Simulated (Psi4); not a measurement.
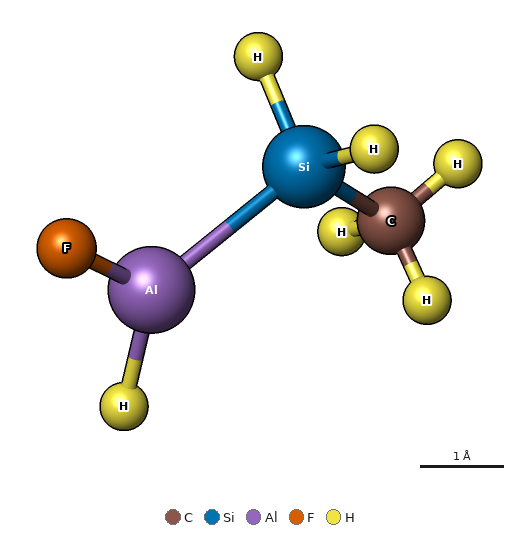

*The structure as given in the input (ball-and-stick view, seen at a tilt). Sticks mark near contacts.*

Bond lengths as drawn: Al–F 1.66 Å, Al–H 1.59 Å, Al–Si 2.45 Å, C–H 1.09 Å, C–Si 1.88 Å and H–Si 1.49 Å.

**Single-point calculation, with input and output: CH₆AlFSi**

System: CH₆AlFSi.
Method: B3LYP/cc-pV(D+d)Z, RKS (Psi4 1.11).

The geometry comes from this level: PBE0-D4/def2-TZVP.

### Input file (job.in)
```
memory 1600 MB

molecule m {
  0 1
  C      0.209300     1.522100    -0.549700
  Si    -0.487300     0.185700     0.578100
  Al     0.320500    -2.061900     0.018500
  F     -0.271300    -3.324400     0.910100
  H     -0.171000     2.504900    -0.262800
  H     -0.069900     1.340800    -1.589900
  H      1.299800     1.551100    -0.495300
  H     -1.978700     0.198000     0.509600
  H     -0.129200     0.490400     1.995500
  H      1.361100    -2.457900    -1.111000
  units angstrom
  symmetry c1
}

set basis cc-pV(D+d)Z
set reference rks
set puream true
set scf_type pk
set dft_radial_points 99
set dft_spherical_points 590

energy_value, wavefunction = energy('b3lyp', return_wfn=True)
```

Hardware: 1 thread of Intel Xeon (Granite Rapids), 12 GiB of memory available, shared host.

Run as:
```bash
psi4 -i job.in -o job.out -n 1
```

### What the program printed
```
Psi4 1.11 release

   => Loading Basis Set <=

    Name: CC-PV(D+D)Z
    Role: ORBITAL
    Keyword: BASIS

         ---------------------------------------------------------
                                   SCF
                              RKS Reference
                        1 Threads,   1525 MiB Core
         ---------------------------------------------------------

  ==> Geometry <==

    Molecular point group: c1
    Full point group: C1

    Geometry (in Angstrom), charge = 0, multiplicity = 1:

       Center              X                  Y                   Z               Mass
    ------------   -----------------  -----------------  -----------------  -----------------
         C            0.288793415735     2.518529586792    -0.836702241493    12.000000000000
         SI          -0.407806584265     1.182129586792     0.291097758507    27.976926534650
         AL           0.399993415735    -1.065470413208    -0.268502241493    26.981538530000
         F           -0.191806584265    -2.327970413208     0.623097758507    18.998403162730
         H           -0.091506584265     3.501329586792    -0.549802241493     1.007825032230
         H            0.009593415735     2.337229586792    -1.876902241493     1.007825032230
         H            1.379293415735     2.547529586792    -0.782302241493     1.007825032230
         H           -1.899206584265     1.194429586792     0.222597758507     1.007825032230
         H           -0.049706584265     1.486829586792     1.708497758507     1.007825032230
         H            1.440593415735    -1.461470413208    -1.398002241493     1.007825032230

  Running in c1 symmetry.

  Rotational constants: A =      0.40392  B =      0.05821  C =      0.05229 [cm^-1]
  Rotational constants: A =  12109.11495  B =   1745.02789  C =   1567.55368 [MHz]
  Nuclear repulsion =  191.941246076337649

  Charge       = 0
  Multiplicity = 1
  Electrons    = 48
  Nalpha       = 24
  Nbeta        = 24

  ==> Algorithm <==

  SCF Algorithm Type is PK.
  DIIS enabled.
  MOM disabled.
  Fractional occupation disabled.
  Guess Type is SAD.
  Energy threshold   = 1.00e-06
  Density threshold  = 1.00e-06
  Integral threshold = 1.00e-12

  ==> Primary Basis <==

  Basis Set: CC-PV(D+D)Z
    Blend: CC-PV(D+D)Z
    Number of shells: 48
    Number of basis functions: 104
    Number of Cartesian functions: 110
    Spherical Harmonics?: true
    Max angular momentum: 2

  ==> DFT Potential <==

   => LibXC <=

    Version 7.1.2

   => Composite Functional: B3LYP <=

    B3LYP Hyb-GGA Exchange-Correlation Functional

    Deriv               =              1
    GGA                 =           TRUE
    Meta                =          FALSE

    Exchange Hybrid     =           TRUE
    MP2 Hybrid          =          FALSE

   => Exchange Functionals <=

    0.0800   Slater exchange
    0.7200         Becke 88

   => Exact (HF) Exchange <=

    0.2000               HF

   => Correlation Functionals <=

    0.1900   Vosko, Wilk & Nusair (VWN5_RPA)
    0.8100   Lee, Yang & Parr

   => LibXC Density Thresholds  <==

    XC_HYB_GGA_XC_B3LYP:  1.00E-15

   => Molecular Quadrature <=

    Radial Scheme          =       TREUTLER
    Pruning Scheme         =           NONE
    Nuclear Scheme         =       TREUTLER

    Blocking Scheme        =         OCTREE
    BS radius alpha        =              1
    Pruning alpha          =              1
    Radial Points          =             99
    Spherical Points       =            590
    Total Points           =         554652
    Total Blocks           =           3937
    Max Points             =            256
    Max Functions          =            104
    Weights Tolerance      =       1.00E-15

  ==> Integral Setup <==

  Using in-core PK algorithm.
   Calculation information:
      Number of atoms:                  10
      Number of AO shells:              48
      Number of primitives:            176
      Number of atomic orbitals:       110
      Number of basis functions:       104

      Integral cutoff                 1.00e-12
      Number of threads:                 1

  Performing in-core PK
  Using 29817060 doubles for integral storage.
  We computed 607742 shell quartets total.
  Whereas there are 692076 unique shell quartets.

  ==> DiskJK: Disk-Based J/K Matrices <==

    J tasked:                  Yes
    K tasked:                  Yes
    wK tasked:                  No
    Memory [MiB]:              892
    Schwarz Cutoff:          1E-12

  Cached 16.7% of DFT collocation blocks in 0.204 [GiB].

  Minimum eigenvalue in the overlap matrix is 7.8087940582E-03.
  Reciprocal condition number of the overlap matrix is 1.5014489744E-03.
    Using symmetric orthogonalization.

  ==> Pre-Iterations <==

  SCF Guess: Superposition of Atomic Densities via on-the-fly atomic UHF (no occupation information).

   -------------------------
    Irrep   Nso     Nmo
   -------------------------
     A        104     104
   -------------------------
    Total     104     104
   -------------------------

  ==> Iterations <==

                        Total Energy        Delta E     RMS |[F,P]|

   @RKS iter SAD:  -672.76602643301464   -6.72766e+02   0.00000e+00
   @RKS iter   1:  -673.30203206616136   -5.36006e-01   7.51237e-03 DIIS/ADIIS
   @RKS iter   2:  -673.02443142128902    2.77601e-01   1.06760e-02 DIIS/ADIIS
   @RKS iter   3:  -673.58933404443133   -5.64903e-01   1.50856e-03 DIIS/ADIIS
   @RKS iter   4:  -673.59748465409450   -8.15061e-03   6.13691e-04 DIIS/ADIIS
   @RKS iter   5:  -673.59928705944412   -1.80241e-03   8.55885e-05 DIIS
   @RKS iter   6:  -673.59933700739521   -4.99480e-05   1.91222e-05 DIIS
   @RKS iter   7:  -673.59933979374921   -2.78635e-06   3.62529e-06 DIIS
   @RKS iter   8:  -673.59933988411774   -9.03685e-08   6.84459e-07 DIIS
  Energy and wave function converged.

  ==> Post-Iterations <==

   Electrons on quadrature grid:
      Ntotal   =   48.0000019148 ; deviation = 1.915e-06

    Orbital Energies [Eh]
    ---------------------

    Doubly Occupied:

       1A    -66.126801     2A    -56.072329     3A    -24.657353
       4A    -10.181229     5A     -5.274649     6A     -4.156872
       7A     -3.633076     8A     -3.632833     9A     -3.632634
      10A     -2.714020    11A     -2.709080    12A     -2.705876
      13A     -1.139128    14A     -0.708079    15A     -0.517080
      16A     -0.454542    17A     -0.417828    18A     -0.415864
      19A     -0.399470    20A     -0.398656    21A     -0.357403
      22A     -0.337973    23A     -0.331913    24A     -0.267209

    Virtual:

      25A     -0.064580    26A     -0.009918    27A      0.005628
      28A      0.069625    29A      0.074752    30A      0.081268
      31A      0.092282    32A      0.116165    33A      0.121255
      34A      0.127550    35A      0.200855    36A      0.210516
      37A      0.211191    38A      0.233151    39A      0.237622
      40A      0.283165    41A      0.286112    42A      0.321814
      43A      0.329554    44A      0.379831    45A      0.388912
      46A      0.441161    47A      0.458329    48A      0.467532
      49A      0.469793    50A      0.511584    51A      0.523174
      52A      0.541973    53A      0.574062    54A      0.587137
      55A      0.639421    56A      0.644204    57A      0.709813
      58A      0.763807    59A      0.824566    60A      0.846250
      61A      0.857693    62A      1.035995    63A      1.063272
      64A      1.146990    65A      1.291170    66A      1.297980
      67A      1.308035    68A      1.346823    69A      1.411640
      70A      1.417263    71A      1.453336    72A      1.493304
      73A      1.540242    74A      1.562191    75A      1.615103
      76A      1.635300    77A      1.648414    78A      1.724802
      79A      1.733805    80A      1.752145    81A      1.907895
      82A      1.943545    83A      1.973447    84A      2.019895
      85A      2.062543    86A      2.094947    87A      2.134922
      88A      2.150039    89A      2.185869    90A      2.262278
      91A      2.416039    92A      2.417144    93A      2.450152
      94A      2.455015    95A      3.015594    96A      3.040612
      97A      3.047086    98A      3.069251    99A      3.082523
     100A      3.597503   101A      3.604331   102A      3.615986
     103A      3.651947   104A      3.802948

    Final Occupation by Irrep:
              A
    DOCC [    24 ]
    NA   [    24 ]
    NB   [    24 ]

  @RKS Final Energy:  -673.59933988411774

   => Energetics <=

    Nuclear Repulsion Energy =            191.9412460763376487
    One-Electron Energy =               -1315.2825850938233998
    Two-Electron Energy =                 496.3763089593701352
    DFT Exchange-Correlation Energy =     -46.6343098260021165
    Empirical Dispersion Energy =           0.0000000000000000
    VV10 Nonlocal Energy =                  0.0000000000000000
    Total Energy =                       -673.5993398841177395

Computation Completed

Properties will be evaluated at   0.000000,   0.000000,   0.000000 [a0]

Properties computed using the SCF density matrix

 Multipole Moments:

 ------------------------------------------------------------------------------------
     Multipole            Electronic (a.u.)      Nuclear  (a.u.)        Total (a.u.)
 ------------------------------------------------------------------------------------

 L = 1.  Multiply by 2.5417464519 to convert [e a0] to [Debye]
 Dipole X            :         -0.2895345            0.5408093            0.2512748
 Dipole Y            :        -11.4846461           12.2152278            0.7305817
 Dipole Z            :          2.4099274           -2.8410286           -0.4311012
 Magnitude           :                                                    0.8847242

 ------------------------------------------------------------------------------------

	total time  =         20 seconds =       0.33 minutes

    Psi4 run time: 0:00:19.92
```

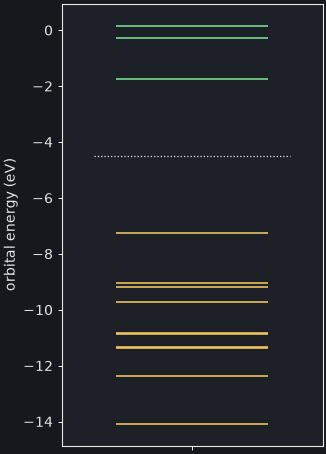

*Orbital energies near the frontier; the dotted line parts filled from empty levels, and levels within 0.02 eV of each other stand side by side.*

Highest filled −7.27 eV, lowest empty −1.76 eV, 5.51 eV apart.

### Key numbers

| quantity | value |
| --- | --- |
| outcome | converged |
| total energy | −673.599340 hartree |
| basis functions | 104 |
| HOMO | −7.27 eV |
| LUMO | −1.76 eV |
| dipole moment | 2.25 D |
| wall time | 21 s |
| peak memory | 0.77 GiB |
